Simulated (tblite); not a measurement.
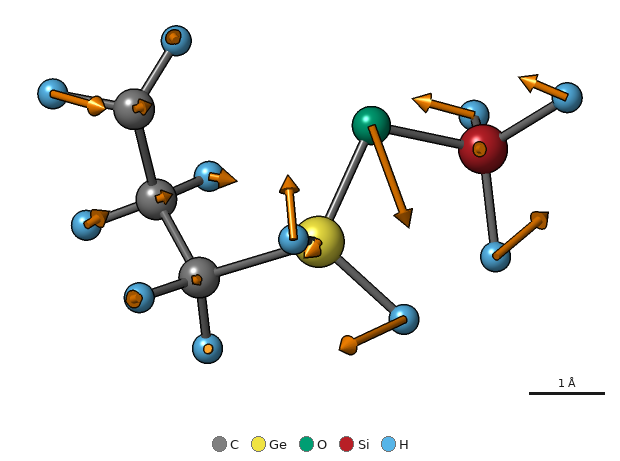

This is a relaxation of C$_{3}$H$_{11}$GeOSi (multiplicity 2). The starting structure is drawn; orange arrows show the displacements, at their true length. The two geometries are superimposed by the best rigid fit.

Style: ball-and-stick. Shown at a tilt.

Computed with GFN2-xTB geometry optimisation, gas phase (tblite 0.8.0). 

> What did the optimiser do to the structure, and how much energy did it gain?

The largest move after the best rigid fit is that of an H atom, 1.51 Å. By element the largest moves are H 1.51 Å, O 1.49 Å, Ge 0.40 Å, C 0.29 Å, Si 0.25 Å. Near-neighbour distances that change, for instance: O–Si 1.733 → 1.618 Å, C–Ge 1.908 → 1.986 Å, Ge–H 1.577 → 1.511 Å, C–H 1.125 → 1.075 Å. Among the angles between lasting bonds that change: Ge–O–Si 108.2° → 150.5°, C–C–H 104.4° → 119.3°, H–C–H 107.4° → 118.3°. Among other motions, groups turn about Ge–O by about 170°, O–Si by about 165°, C–Ge by about 50°. The energy falls by 145.7 kJ/mol in 145 geometry steps. Cost: 1.1 s on 1 thread of Arm Neoverse V1, on a shared host.
